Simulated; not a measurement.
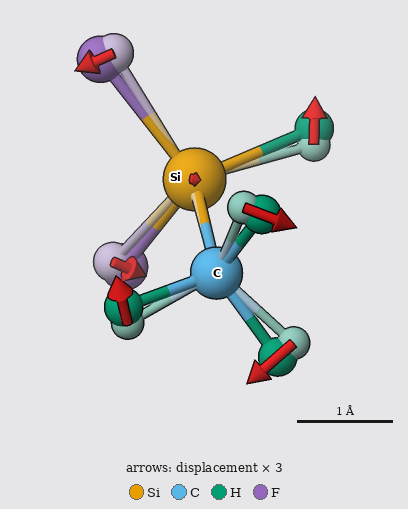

This is a relaxation of CH$_{4}$F$_{2}$Si. The starting structure is drawn faded, the final one solid; red arrows show the displacements, magnified 3 times. The two geometries are superimposed by the best rigid fit.

Style: ball-and-stick. Shown from a free direction.

The run prepares the start of a later molecular dynamics calculation, from a guessed geometry.

The calculation used an electronic-structure code, RKS PBE-D4/def2-SVP.

The input:
```yaml
crystal:
  periodic: [false, false, false]
  atoms:
    - { symbol: Si, position_ang: [0.0, 0.0, 0.0] }
    - { symbol: C, position_ang: [0.0, 0.0, 1.87] }
    - { symbol: H, position_ang: [-0.9996, -0.3092, 2.2405] }
    - { symbol: H, position_ang: [0.7676, -0.7111, 2.2405] }
    - { symbol: H, position_ang: [0.232, 1.0203, 2.2405] }
    - { symbol: F, position_ang: [1.4994, 0.0, -0.5295] }
    - { symbol: F, position_ang: [-0.7489, 1.2974, -0.5295] }
    - { symbol: H, position_ang: [-0.6877, -1.1914, -0.4862] }
basis:
  gaussian: { orbitals: def2-SVP }
hamiltonian:
  xc: pbe
  dispersion: d4
relax:
  f_tol: 0.02
  max_steps: 40
```

Command:
```bash
dft run input.yaml --threads 1 --pin off --max-ram 2048MiB --backend cpu --events-out ev --progress --plain --runs-dir out
```

Q: Atoms of which element are displaced furthest, and by how much?

A: Hydrogen: up to 0.22 Å, against 0.16 Å for fluorine.

Q: Describe the change and its energy.

A: After 6 accepted moves (7 points after the start) the energy has fallen by 11.0 kJ/mol. The largest force component goes from 1.8 to 0.0017 eV/Å. The line search rejected the trial step at point 6 of the run, counted from 0. The forces were under the threshold at step 4 (counted from 0), but the run went on from there. The largest move after the best rigid fit is that of H3, 0.22 Å. By element the largest moves are H 0.22 Å, F 0.16 Å, Si 0.04 Å, C 0.01 Å. Near-neighbour distances that change, for instance: Si1–F6 1.590 → 1.632 Å, Si1–H8 1.459 → 1.495 Å, Si1–C2 1.870 → 1.858 Å. Bond angles that change, for instance: C2–Si1–H8 109.5° → 115.0°, F6–Si1–F7 109.5° → 106.6°.

Time and hardware: the PBE-D4/def2-SVP relaxation behind this (8 atoms in its input) took 30 s (wall time) on one thread of Arm Neoverse N1, with a peak memory of 0.14 GiB. The host was shared, so the time is rough. The program was a development build.
